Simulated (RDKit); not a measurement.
**Run report: Si₂NH₆Br, single-point calculation**

System: Si₂NH₆Br.
Method: UFF (RDKit 2026.09.1).

The geometry comes from this level: PBE0-D4/def2-TZVP.

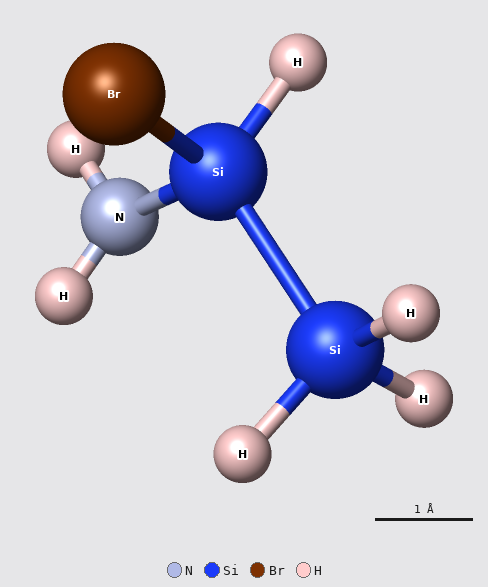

**Figure 1.** The structure as given in the input (ball-and-stick view, seen at a tilt). Bond lengths as drawn: Br–Si 2.26 Å, H–N 1.01 Å, H–Si 1.48 to 1.49 Å, N–Si 1.71 Å and Si–Si 2.34 Å.

**Key numbers**

| quantity | value |
| --- | --- |
| outcome | converged |
| total energy | 0.018918 hartree |
| largest force | 3.445 eV/Å |
| hardware | 1 thread of Arm Neoverse V1, 24 GiB of memory available, shared host |
| peak memory | 0.075 GiB |

**Input file (ff.py)**
```python
# UFF energy with RDKit
import json
import numpy as np
from rdkit import Chem
from rdkit.Chem import AllChem

m = Chem.MolFromMolFile("mol.sdf", removeHs=False)
symbols = [a.GetSymbol() for a in m.GetAtoms()]
start = m.GetConformer().GetPositions().copy()

ff = AllChem.UFFGetMoleculeForceField(m)
e = ff.CalcEnergy()
g = np.array(ff.CalcGrad()).reshape(-1, 3)
print(f"UFF energy {e:.5f} kcal/mol, gradient norm {np.linalg.norm(g):.4f} kcal/mol/angstrom")
json.dump(dict(symbols=symbols, start=start.tolist(), energy=e, gradient=g.tolist()), open("results.json", "w"))
```

**File mol.sdf**
```

     RDKit          3D

 10  9  0  0  0  0  0  0  0  0999 V2000
   -0.4864    1.7216    0.1040 N   0  0  0  0  0  0  0  0  0  0  0  0
   -0.4885    0.1056    0.6526 Si  0  0  2  0  0  4  0  0  0  0  0  0
    1.0711   -1.1483   -0.5508 Si  0  0  0  0  0  4  0  0  0  0  0  0
   -2.4539   -0.9717    0.3916 Br  0  0  0  0  0  0  0  0  0  0  0  0
   -0.5241    1.9212   -0.8831 H   0  0  0  0  0  0  0  0  0  0  0  0
   -0.9655    2.4331    0.6340 H   0  0  0  0  0  0  0  0  0  0  0  0
   -0.2658    0.1381    2.1175 H   0  0  0  0  0  0  0  0  0  0  0  0
    0.9724   -2.5787   -0.1637 H   0  0  0  0  0  0  0  0  0  0  0  0
    0.7702   -1.0109   -2.0020 H   0  0  0  0  0  0  0  0  0  0  0  0
    2.4536   -0.6609   -0.2970 H   0  0  0  0  0  0  0  0  0  0  0  0
  2  1  1  0
  3  2  1  0
  4  2  1  0
  5  1  1  0
  6  1  1  0
  2  7  1  1
  8  3  1  0
  9  3  1  0
 10  3  1  0
M  END
$$$$
```

Run as:
```bash
python ff.py
```

**What the program printed**
```
UFF energy 11.87150 kcal/mol, gradient norm 118.1913 kcal/mol/angstrom
```

Cost: the RDKit run behind this (10 atoms in its input) took 0.2 s of wall time on one thread of Arm Neoverse V1. The machine was shared with other jobs.
